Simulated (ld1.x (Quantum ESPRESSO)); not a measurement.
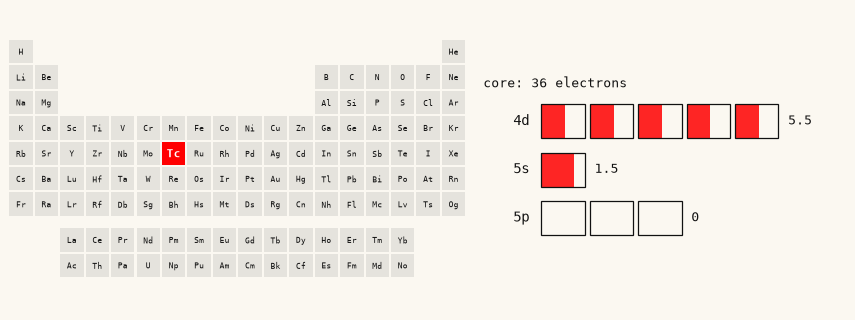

Left, the place of technetium in the periodic table; right, the valence shells of the reference configuration: a box for each of the 2l + 1 orbitals, shaded by the share of the shell that is filled, with the electron count at the right.

# Pseudopotential generation: Tc (part 1 of 2)

- system: technetium (Tc, Z = 43), core [Kr], reference valence 4d5.5 5s1.5 5p0, valence charge 7.
- method: TM potential, PBE, fully relativistic, made with ld1.x (Quantum ESPRESSO) 7.5

### Input file
```
 &input
   title='Tc', zed=43., rel=2, dft='PBE', iswitch=3,
   config='[Kr] 4d5.5 5s1.5 5p0', rel_dist='average',
   nld=5, rlderiv=3.15, eminld=-2.0, emaxld=5.0, deld=0.02
 /
 &inputp
   pseudotype=2, tm=.true., lloc=-1, rcloc=1.55,
   nlcc=.false.,
   file_pseudopw='Tc.UPF', file_wfcaegen='ae.wfc', file_wfcncgen='nc.wfc', file_beta='beta', file_chi='chi'
 /
3
5S  1  0   1.50   0.00  2.75  2.75  0.0
5P  2  1   0.00   0.00  2.90  2.90  0.0
4D  3  2   5.50   0.00  1.45  1.45  0.0
 &test
   configts(1)='4d5.5 5s1.5 5p0'
 /
```

### Input of the test run
```
 &input
   title='Tc', zed=43., rel=2, dft='PBE', iswitch=2,
   config='[Kr] 4d5.5 5s1.5 5p0', rel_dist='average'
 /
 &test
   file_pseudo='Tc.UPF', nconf=8,
   configts(1)='4d5.5 5s1.5 5p0',
   configts(2)='4d5 5s2 5p0',
   configts(3)='4d5 5s1 5p0',
   configts(4)='4d5 5s0 5p0',
   configts(5)='4d3 5s0 5p0',
   configts(6)='4d4 5s2 5p1',
   configts(7)='4d5 5s0 5p1',
   configts(8)='4d6 5s0 5p0'
 /
```

Hardware: 1 CPU thread, shared host.

Command:
```bash
ld1.x < Tc.in > Tc.out
```

### Output
```
     Program LD1 v.7.5
     --------------------------- All-electron run ----------------------------

     Tc
     dirac relativistic calculation

     atomic number is 43.00
     dft =PBE   lsd =0 sic =0 latt =0  beta=0.20 tr2=1.0E-14
     Exchange-correlation= PBE
                           (   1   4   3   4   0   0   0)
     mesh =1231 r(mesh) = 100.86670 a.u. xmin = -7.00 dx = 0.01250
     1 Ry =  13.60569312 eV, c = 137.03599908

     n l j   nl                  e(Ry)          e(Ha)          e(eV)
     Spin orbit split results
     1 0 0.5 1S 1( 2.00)     -1532.9341      -766.4671    -20856.6316
     2 0 0.5 2S 1( 2.00)      -218.5483      -109.2741     -2973.5008
     2 1 0.5 2P 1( 2.00)      -201.5133      -100.7566     -2741.7276
     2 1 1.5 2P 1( 4.00)      -192.8216       -96.4108     -2623.4714
     3 0 0.5 3S 1( 2.00)       -37.9677       -18.9838      -516.5768
     3 1 0.5 3P 1( 2.00)       -31.4218       -15.7109      -427.5158
     3 1 1.5 3P 1( 4.00)       -29.9685       -14.9843      -407.7422
     4 0 0.5 4S 1( 2.00)        -5.2738        -2.6369       -71.7537
     4 1 0.5 4P 1( 2.00)        -3.3677        -1.6839       -45.8201
     4 1 1.5 4P 1( 4.00)        -3.1526        -1.5763       -42.8937
     3 2 1.5 3D 1( 4.00)       -18.3922        -9.1961      -250.2382
     3 2 2.5 3D 1( 6.00)       -18.1128        -9.0564      -246.4376
     4 2 1.5 4D 1( 2.20)        -0.4179        -0.2090        -5.6858
     4 2 2.5 4D 1( 3.30)        -0.3979        -0.1989        -5.4134
     5 0 0.5 5S 1( 1.50)        -0.3377        -0.1689        -4.5952
     5 1 0.5 5P 1( 0.00)        -0.0926        -0.0463        -1.2605
     5 1 1.5 5P 1( 0.00)        -0.0842        -0.0421        -1.1463
     Averaged results
     1 0     1S 1( 2.00)     -1532.9341      -766.4671    -20856.6316
     2 0     2S 1( 2.00)      -218.5483      -109.2741     -2973.5008
     2 1     2P 1( 6.00)      -195.7188       -97.8594     -2662.8902
     3 0     3S 1( 2.00)       -37.9677       -18.9838      -516.5768
     3 1     3P 1( 6.00)       -30.4529       -15.2265      -414.3334
     4 0     4S 1( 2.00)        -5.2738        -2.6369       -71.7537
     4 1     4P 1( 6.00)        -3.2243        -1.6122       -43.8692
     3 2     3D 1(10.00)       -18.2246        -9.1123      -247.9578
     4 2     4D 1( 5.50)        -0.4059        -0.2029        -5.5224
     5 0     5S 1( 1.50)        -0.3377        -0.1689        -4.5952
     5 1     5P 1( 0.00)        -0.0870        -0.0435        -1.1843

     final scf error:  2.5E-15 reached in  29 iterations

     Etot =   -8572.594116 Ry,   -4286.297058 Ha, -116636.084814 eV

     Ekin =    8904.916593 Ry,    4452.458297 Ha,  121157.562455 eV
     Encl =  -20720.240519 Ry,  -10360.120259 Ha, -281913.233932 eV
     Eh   =    3499.811473 Ry,    1749.905737 Ha,   47617.360894 eV
     Exc  =    -257.081664 Ry,    -128.540832 Ha,   -3497.774230 eV

     normalization and overlap integrals

     s(1S/1S) =  1.000000  <r> =   0.0343  <r2> =    0.0016  r(max) =   0.0224
     s(2S/2S) =  1.000000  <r> =   0.1492  <r2> =    0.0263  r(max) =   0.1257
     s(2P/2P) =  1.000000  <r> =   0.1271  <r2> =    0.0198  r(max) =   0.0979
     s(2P/2P) =  1.000000  <r> =   0.1318  <r2> =    0.0212  r(max) =   0.1017
     s(3S/3S) =  1.000000  <r> =   0.4152  <r2> =    0.1975  r(max) =   0.3730
     s(3P/3P) =  1.000000  <r> =   0.4090  <r2> =    0.1949  r(max) =   0.3593
     s(3P/3P) =  1.000000  <r> =   0.4196  <r2> =    0.2049  r(max) =   0.3684
     s(4S/4S) =  1.000000  <r> =   1.0595  <r2> =    1.2729  r(max) =   0.9525
     s(4P/4P) =  1.000000  <r> =   1.1558  <r2> =    1.5324  r(max) =   1.0139
     s(4P/4P) =  1.000000  <r> =   1.1865  <r2> =    1.6156  r(max) =   1.0266
     s(3D/3D) =  1.000000  <r> =   0.3970  <r2> =    0.1892  r(max) =   0.3092
     s(3D/3D) =  1.000000  <r> =   0.4005  <r2> =    0.1924  r(max) =   0.3131
     s(4D/4D) =  1.000000  <r> =   1.7605  <r2> =    3.8582  r(max) =   1.2697
     s(4D/4D) =  1.000000  <r> =   1.7865  <r2> =    3.9812  r(max) =   1.2857
     s(5S/5S) =  1.000000  <r> =   3.3910  <r2> =   13.2626  r(max) =   2.7907
     s(5P/5P) =  1.000000  <r> =   4.9188  <r2> =   28.7422  r(max) =   3.7671
     s(5P/5P) =  1.000000  <r> =   5.0990  <r2> =   30.8893  r(max) =   3.8624

     ------------------------ End of All-electron run ------------------------

     --------------------- Generating NC pseudopotential ---------------------

      Generating local potential from pseudized AE potential:
      Matching radius rcloc =   1.5500

      Local pseudo, rcloc= 1.551 Estimated cut-off energy=    10.47 Ry

     Fully relativistic calculation: |psi|^2

     Wfc 5S LC norm =  0.99996704 SC norm =  0.00003117 missing  0.00000178

     Wfc 5P LC norm =  0.99998519 SC norm =  0.00001463 missing  0.00000018

     Wfc 5P LC norm =  0.99998630 SC norm =  0.00001112 missing  0.00000258

     Wfc 4D LC norm =  0.99986921 SC norm =  0.00013077 missing  0.00000002

     Wfc 4D LC norm =  0.99987230 SC norm =  0.00012671 missing  0.00000099

      Wfc   5S  rcut= 2.756  Using Troullier-Martins method

      Wfc   5P  rcut= 2.897  Using Troullier-Martins method

      Wfc   5P  rcut= 2.897  Using Troullier-Martins method

      Wfc   4D  rcut= 1.439  Using Troullier-Martins method

      Wfc   4D  rcut= 1.439  Using Troullier-Martins method

     ------------------- End of pseudopotential generation -------------------

     --------------------------- All-electron run ----------------------------

     Tc
     dirac relativistic calculation

     atomic number is 43.00
     dft =PBE   lsd =0 sic =0 latt =0  beta=0.20 tr2=1.0E-14
     Exchange-correlation= PBE
                           (   1   4   3   4   0   0   0)
     mesh =1231 r(mesh) = 100.86670 a.u. xmin = -7.00 dx = 0.01250
     1 Ry =  13.60569312 eV, c = 137.03599908

     n l j   nl                  e(Ry)          e(Ha)          e(eV)
     Spin orbit split results
     1 0 0.5 1S 1( 2.00)     -1532.9341      -766.4671    -20856.6316
     2 0 0.5 2S 1( 2.00)      -218.5483      -109.2741     -2973.5008
     2 1 0.5 2P 1( 2.00)      -201.5133      -100.7566     -2741.7276
     2 1 1.5 2P 1( 4.00)      -192.8216       -96.4108     -2623.4714
     3 0 0.5 3S 1( 2.00)       -37.9677       -18.9838      -516.5768
     3 1 0.5 3P 1( 2.00)       -31.4218       -15.7109      -427.5158
     3 1 1.5 3P 1( 4.00)       -29.9685       -14.9843      -407.7422
     4 0 0.5 4S 1( 2.00)        -5.2738        -2.6369       -71.7537
     4 1 0.5 4P 1( 2.00)        -3.3677        -1.6839       -45.8201
     4 1 1.5 4P 1( 4.00)        -3.1526        -1.5763       -42.8937
     3 2 1.5 3D 1( 4.00)       -18.3922        -9.1961      -250.2382
     3 2 2.5 3D 1( 6.00)       -18.1128        -9.0564      -246.4376
     4 2 1.5 4D 1( 2.20)        -0.4179        -0.2090        -5.6858
     4 2 2.5 4D 1( 3.30)        -0.3979        -0.1989        -5.4134
     5 0 0.5 5S 1( 1.50)        -0.3377        -0.1689        -4.5952
     5 1 0.5 5P 1( 0.00)        -0.0926        -0.0463        -1.2605
     5 1 1.5 5P 1( 0.00)        -0.0842        -0.0421        -1.1463
     Averaged results
     1 0     1S 1( 2.00)     -1532.9341      -766.4671    -20856.6316
     2 0     2S 1( 2.00)      -218.5483      -109.2741     -2973.5008
     2 1     2P 1( 6.00)      -195.7188       -97.8594     -2662.8902
     3 0     3S 1( 2.00)       -37.9677       -18.9838      -516.5768
     3 1     3P 1( 6.00)       -30.4529       -15.2265      -414.3334
     4 0     4S 1( 2.00)        -5.2738        -2.6369       -71.7537
     4 1     4P 1( 6.00)        -3.2243        -1.6122       -43.8692
     3 2     3D 1(10.00)       -18.2246        -9.1123      -247.9578
     4 2     4D 1( 5.50)        -0.4059        -0.2029        -5.5224
     5 0     5S 1( 1.50)        -0.3377        -0.1689        -4.5952
     5 1     5P 1( 0.00)        -0.0870        -0.0435        -1.1843

     final scf error:  2.5E-15 reached in  29 iterations

     Etot =   -8572.594116 Ry,   -4286.297058 Ha, -116636.084814 eV

     Ekin =    8904.916593 Ry,    4452.458297 Ha,  121157.562455 eV
     Encl =  -20720.240519 Ry,  -10360.120259 Ha, -281913.233932 eV
     Eh   =    3499.811473 Ry,    1749.905737 Ha,   47617.360894 eV
     Exc  =    -257.081664 Ry,    -128.540832 Ha,   -3497.774230 eV

     normalization and overlap integrals

     s(1S/1S) =  1.000000  <r> =   0.0343  <r2> =    0.0016  r(max) =   0.0224
     s(2S/2S) =  1.000000  <r> =   0.1492  <r2> =    0.0263  r(max) =   0.1257
     s(2P/2P) =  1.000000  <r> =   0.1271  <r2> =    0.0198  r(max) =   0.0979
     s(2P/2P) =  1.000000  <r> =   0.1318  <r2> =    0.0212  r(max) =   0.1017
     s(3S/3S) =  1.000000  <r> =   0.4152  <r2> =    0.1975  r(max) =   0.3730
     s(3P/3P) =  1.000000  <r> =   0.4090  <r2> =    0.1949  r(max) =   0.3593
     s(3P/3P) =  1.000000  <r> =   0.4196  <r2> =    0.2049  r(max) =   0.3684
     s(4S/4S) =  1.000000  <r> =   1.0595  <r2> =    1.2729  r(max) =   0.9525
     s(4P/4P) =  1.000000  <r> =   1.1558  <r2> =    1.5324  r(max) =   1.0139
     s(4P/4P) =  1.000000  <r> =   1.1865  <r2> =    1.6156  r(max) =   1.0266
     s(3D/3D) =  1.000000  <r> =   0.3970  <r2> =    0.1892  r(max) =   0.3092
     s(3D/3D) =  1.000000  <r> =   0.4005  <r2> =    0.1924  r(max) =   0.3131
     s(4D/4D) =  1.000000  <r> =   1.7605  <r2> =    3.8582  r(max) =   1.2697
     s(4D/4D) =  1.000000  <r> =   1.7865  <r2> =    3.9812  r(max) =   1.2857
     s(5S/5S) =  1.000000  <r> =   3.3910  <r2> =   13.2626  r(max) =   2.7907
     s(5P/5P) =  1.000000  <r> =   4.9188  <r2> =   28.7422  r(max) =   3.7671
     s(5P/5P) =  1.000000  <r> =   5.0990  <r2> =   30.8893  r(max) =   3.8624

     ------------------------ End of All-electron run ------------------------

     Computing logarithmic derivative in   3.14266
     Computing logarithmic derivative in   3.14266
     Computing the partial wave expansion
     R is outside the sphere for l=    0 j= 0.50
     R is outside the sphere for l=    1 j= 0.50
     R is outside the sphere for l=    1 j= 1.50
     R is outside the sphere for l=    2 j= 1.50
     R is outside the sphere for l=    2 j= 2.50

     ---------------------- Testing the pseudopotential ----------------------

     Tc
     dirac relativistic calculation

     atomic number is 43.00   valence charge is  7.00
     dft =PBE   lsd =0 sic =0 latt =0  beta=0.20 tr2=1.0E-14
     mesh =1231 r(mesh) = 100.86670 xmin = -7.00 dx = 0.01250

     n l  j  nl             e AE (Ry)       e PS (Ry)    De AE-PS (Ry)
     3 2 1.5 4D   1( 2.20)       -0.41790       -0.41786       -0.00004
     3 2 2.5 4D   1( 3.30)       -0.39788       -0.39790        0.00002
     1 0 0.5 5S   1( 1.50)       -0.33774       -0.33774        0.00000
     2 1 0.5 5P   1( 0.00)       -0.09264       -0.09264       -0.00000
     2 1 1.5 5P   1( 0.00)       -0.08425       -0.08425        0.00000

     eps = 4.1E-15  iter = 13

     Etot =   -8572.594116 Ry,   -4286.297058 Ha, -116636.084814 eV
     Etotps =   -22.805022 Ry,     -11.402511 Ha,    -310.278133 eV

     Ekin =      24.151540 Ry,      12.075770 Ha,     328.598440 eV
     Encl =     -63.860509 Ry,     -31.930255 Ha,    -868.866492 eV
     Ehrt =      21.476311 Ry,      10.738155 Ha,     292.200094 eV
     Ecxc =      -4.788774 Ry,      -2.394387 Ha,     -65.154594 eV
     Epseu=       0.216411 Ry,       0.108205 Ha,       2.944419 eV

     ---------------------- End of pseudopotential test ----------------------
```

### Output of the test run (extracts)
```
     ---------------------- Testing the pseudopotential ----------------------

     Tc
     dirac relativistic calculation

     atomic number is 43.00   valence charge is  7.00
     dft =PBE   lsd =0 sic =0 latt =0  beta=0.20 tr2=1.0E-14
     mesh =1231 r(mesh) = 100.86670 xmin = -7.00 dx = 0.01250

     n l  j  nl             e AE (Ry)       e PS (Ry)    De AE-PS (Ry)
     3 2 1.5 4D   1( 2.20)       -0.41790       -0.41786       -0.00004
     3 2 2.5 4D   1( 3.30)       -0.39788       -0.39790        0.00002
     1 0 0.5 5S   1( 1.50)       -0.33774       -0.33774        0.00000
     2 1 0.5 5P   1( 0.00)       -0.09264       -0.09264       -0.00000
     2 1 1.5 5P   1( 0.00)       -0.08425       -0.08425        0.00000

     eps = 3.0E-15  iter = 16

     Etot =   -8572.594116 Ry,   -4286.297058 Ha, -116636.084814 eV
     Etotps =   -22.805022 Ry,     -11.402511 Ha,    -310.278136 eV

     Ekin =      24.151540 Ry,      12.075770 Ha,     328.598438 eV
     Encl =     -63.860509 Ry,     -31.930255 Ha,    -868.866493 eV
     Ehrt =      21.476311 Ry,      10.738155 Ha,     292.200095 eV
     Ecxc =      -4.788774 Ry,      -2.394387 Ha,     -65.154594 eV
     Epseu=       0.216411 Ry,       0.108205 Ha,       2.944419 eV

     ---------------------- End of pseudopotential test ----------------------

     ---------------------- Testing the pseudopotential ----------------------

     Tc
     dirac relativistic calculation

     atomic number is 43.00   valence charge is  7.00
     dft =PBE   lsd =0 sic =0 latt =0  beta=0.20 tr2=1.0E-14
     mesh =1231 r(mesh) = 100.86670 xmin = -7.00 dx = 0.01250

     n l  j  nl             e AE (Ry)       e PS (Ry)    De AE-PS (Ry)
     3 2 1.5 4D   1( 2.00)       -0.50231       -0.50553        0.00323
     3 2 2.5 4D   1( 3.00)       -0.48129       -0.48447        0.00317
     1 0 0.5 5S   1( 2.00)       -0.37062       -0.36976       -0.00086
     2 1 0.5 5P   1( 0.00)       -0.10958       -0.10871       -0.00087
     2 1 1.5 5P   1( 0.00)       -0.09986       -0.09900       -0.00086

     eps = 5.4E-15  iter = 25

     Etot =   -8572.547514 Ry,   -4286.273757 Ha, -116635.450760 eV
     Etotps =   -22.757455 Ry,     -11.378728 Ha,    -309.630953 eV
     dEtot_ae =       0.046602 Ry
     dEtot_ps =       0.047567 Ry,   Delta E=      -0.000965 Ry

     Ekin =      23.027990 Ry,      11.513995 Ha,     313.311770 eV
     Encl =     -62.539195 Ry,     -31.269598 Ha,    -850.889101 eV
     Ehrt =      20.929618 Ry,      10.464809 Ha,     284.761964 eV
     Ecxc =      -4.669122 Ry,      -2.334561 Ha,     -63.526645 eV
     Epseu=       0.493254 Ry,       0.246627 Ha,       6.711060 eV

     ---------------------- End of pseudopotential test ----------------------

     ---------------------- Testing the pseudopotential ----------------------

     Tc
     dirac relativistic calculation

     atomic number is 43.00   valence charge is  7.00
     dft =PBE   lsd =0 sic =0 latt =0  beta=0.20 tr2=1.0E-14
     mesh =1231 r(mesh) = 100.86670 xmin = -7.00 dx = 0.01250

     n l  j  nl             e AE (Ry)       e PS (Ry)    De AE-PS (Ry)
     3 2 1.5 4D   1( 2.00)       -1.04899       -1.04911        0.00012
     3 2 2.5 4D   1( 3.00)       -1.02727       -1.02739        0.00012
     1 0 0.5 5S   1( 1.00)       -0.83731       -0.83469       -0.00262
     2 1 0.5 5P   1( 0.00)       -0.51610       -0.51610        0.00000
     2 1 1.5 5P   1( 0.00)       -0.49953       -0.49953        0.00000

     eps = 9.6E-16  iter = 22

     Etot =   -8571.948243 Ry,   -4285.974121 Ha, -116627.297255 eV
     Etotps =   -22.159656 Ry,     -11.079828 Ha,    -301.497477 eV
     dEtot_ae =       0.645874 Ry
     dEtot_ps =       0.645367 Ry,   Delta E=       0.000507 Ry

     Ekin =      23.498307 Ry,      11.749153 Ha,     319.710750 eV
     Encl =     -58.938711 Ry,     -29.469356 Ha,    -801.902015 eV
     Ehrt =      17.406248 Ry,       8.703124 Ha,     236.824064 eV
     Ecxc =      -4.305881 Ry,      -2.152941 Ha,     -58.584497 eV
     Epseu=       0.180382 Ry,       0.090191 Ha,       2.454221 eV

     ---------------------- End of pseudopotential test ----------------------

     ---------------------- Testing the pseudopotential ----------------------

     Tc
     dirac relativistic calculation

     atomic number is 43.00   valence charge is  7.00
     dft =PBE   lsd =0 sic =0 latt =0  beta=0.20 tr2=1.0E-14
     mesh =1231 r(mesh) = 100.86670 xmin = -7.00 dx = 0.01250

     n l  j  nl             e AE (Ry)       e PS (Ry)    De AE-PS (Ry)
     3 2 1.5 4D   1( 2.00)       -1.66721       -1.66096       -0.00625  !
     3 2 2.5 4D   1( 3.00)       -1.64457       -1.63831       -0.00626  !
     1 0 0.5 5S   1( 0.00)       -1.35309       -1.34258       -0.01051  !
     2 1 0.5 5P   1( 0.00)       -0.97846       -1.21118        0.23272  !
     2 1 1.5 5P   1( 0.00)       -0.95522       -1.18648        0.23125  !

     eps = 1.2E-15  iter =  7

     Etot =   -8570.856665 Ry,   -4285.428333 Ha, -116612.445589 eV
     Etotps =   -21.073926 Ry,     -10.536963 Ha,    -286.725370 eV
     dEtot_ae =       1.737451 Ry
     dEtot_ps =       1.731096 Ry,   Delta E=       0.006355 Ry

     Ekin =      24.068246 Ry,      12.034123 Ha,     327.465170 eV
     Encl =     -54.835944 Ry,     -27.417972 Ha,    -746.081025 eV
     Ehrt =      13.982279 Ry,       6.991140 Ha,     190.238602 eV
     Ecxc =      -3.928988 Ry,      -1.964494 Ha,     -53.456603 eV
     Epseu=      -0.359520 Ry,      -0.179760 Ha,      -4.891514 eV

     ---------------------- End of pseudopotential test ----------------------

     ---------------------- Testing the pseudopotential ----------------------

     Tc
     dirac relativistic calculation

     atomic number is 43.00   valence charge is  7.00
     dft =PBE   lsd =0 sic =0 latt =0  beta=0.20 tr2=1.0E-14
     mesh =1231 r(mesh) = 100.86670 xmin = -7.00 dx = 0.01250

     n l  j  nl             e AE (Ry)       e PS (Ry)    De AE-PS (Ry)
     3 2 1.5 4D   1( 1.20)       -3.62674       -3.64106        0.01432  !
     3 2 2.5 4D   1( 1.80)       -3.59822       -3.61183        0.01361  !
     1 0 0.5 5S   1( 0.00)       -2.79387       -2.79387        0.00000
     2 1 0.5 5P   1( 0.00)       -2.28178       -2.28178        0.00000
     2 1 1.5 5P   1( 0.00)       -2.23972       -2.23972        0.00000

     eps = 1.7E-15  iter =  7

     Etot =   -8565.657938 Ry,   -4282.828969 Ha, -116541.713305 eV
     Etotps =   -15.869709 Ry,      -7.934854 Ha,    -215.918388 eV
     dEtot_ae =       6.936178 Ry
     dEtot_ps =       6.935314 Ry,   Delta E=       0.000864 Ry

     Ekin =      17.393491 Ry,       8.696746 Ha,     236.650502 eV
     Encl =     -36.353290 Ry,     -18.176645 Ha,    -494.611708 eV
     Ehrt =       5.656193 Ry,       2.828096 Ha,      76.956425 eV
     Ecxc =      -2.289095 Ry,      -1.144547 Ha,     -31.144718 eV
     Epseu=      -0.277008 Ry,      -0.138504 Ha,      -3.768889 eV

     ---------------------- End of pseudopotential test ----------------------

     ---------------------- Testing the pseudopotential ----------------------

     Tc
     dirac relativistic calculation

     atomic number is 43.00   valence charge is  7.00
     dft =PBE   lsd =0 sic =0 latt =0  beta=0.20 tr2=1.0E-14
     mesh =1231 r(mesh) = 100.86670 xmin = -7.00 dx = 0.01250

     n l  j  nl             e AE (Ry)       e PS (Ry)    De AE-PS (Ry)
     3 2 1.5 4D   1( 1.60)       -0.78476       -1.27035        0.48559  !
     3 2 2.5 4D   1( 2.40)       -0.76136       -1.24643        0.48507  !
     1 0 0.5 5S   1( 2.00)       -0.50174       -0.92654        0.42479  !
     2 1 0.5 5P   1( 0.33)       -0.19426       -0.19426        0.00000
     2 1 1.5 5P   1( 0.67)       -0.18015       -0.18015        0.00000

     eps = 5.5E-15  iter = 42

     Etot =   -8572.062442 Ry,   -4286.031221 Ha, -116628.851022 eV
     Etotps =   -22.080407 Ry,     -11.040203 Ha,    -300.419241 eV
     dEtot_ae =       0.531674 Ry
     dEtot_ps =       0.724615 Ry,   Delta E=      -0.192942 Ry

     Ekin =      20.359748 Ry,      10.179874 Ha,     277.008488 eV
     Encl =     -55.560559 Ry,     -27.780280 Ha,    -755.939916 eV
     Ehrt =      16.196560 Ry,       8.098280 Ha,     220.365420 eV
     Ecxc =      -4.010188 Ry,      -2.005094 Ha,     -54.561394 eV
     Epseu=       0.934033 Ry,       0.467016 Ha,      12.708160 eV
```

(Continued in part 2.) Outcome of the run: generated, with a ghost state.

The run behind this needed 6.1 s (wall time) on one thread (processor not recorded).
